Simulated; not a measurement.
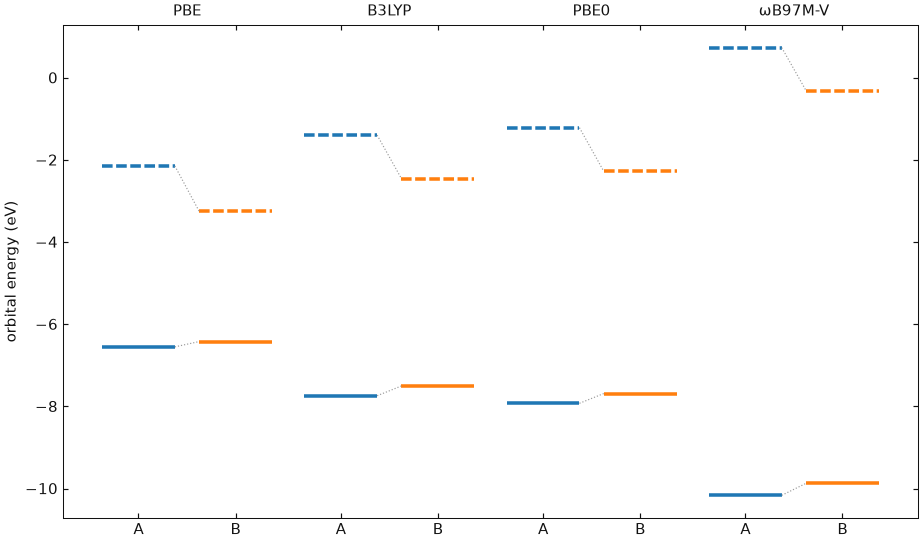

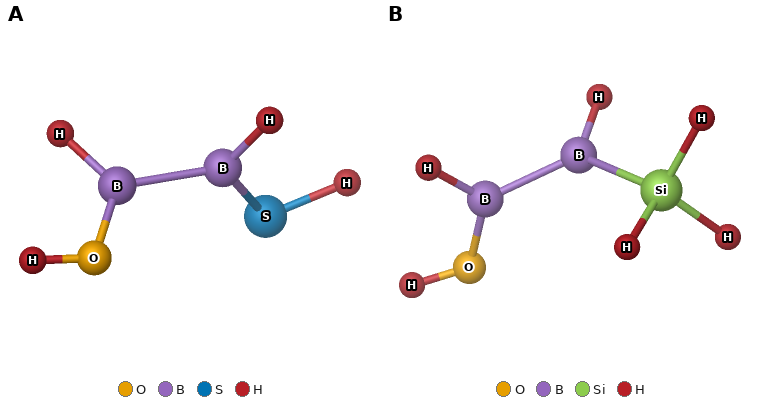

One change: A, B₂H₄SO (SMILES OBBS), becomes B, B₂SiH₆O (SMILES OBB[SiH3]). SH on B is replaced by SiH₃. HOMO (solid) and LUMO (dashed) computed in def2-TZVPP at PBE0-D4/def2-TZVP geometries, both minima by their frequencies, gas phase. Empty levels above zero depend strongly on the basis.

**What does the change do to HOMO and LUMO?**

PBE: the HOMO rises by 0.13 eV, the LUMO falls by 1.10 eV, and the separation goes from 4.40 to 3.17 eV. B3LYP: the HOMO rises by 0.24 eV, the LUMO falls by 1.06 eV, and the separation goes from 6.34 to 5.05 eV. PBE0: the HOMO rises by 0.24 eV, the LUMO falls by 1.06 eV, and the separation goes from 6.71 to 5.41 eV. ωB97M-V: the HOMO rises by 0.29 eV, the LUMO falls by 1.05 eV, and the separation goes from 10.90 to 9.56 eV.

**Do the functionals agree on the effect?**

They agree on the direction for both levels; the HOMO shift lies between 0.13 and 0.29 eV and the LUMO shift between −1.10 and −1.05 eV, while the separations themselves differ by up to 6.5 eV between functionals.

Note: one conformer of each flexible molecule.
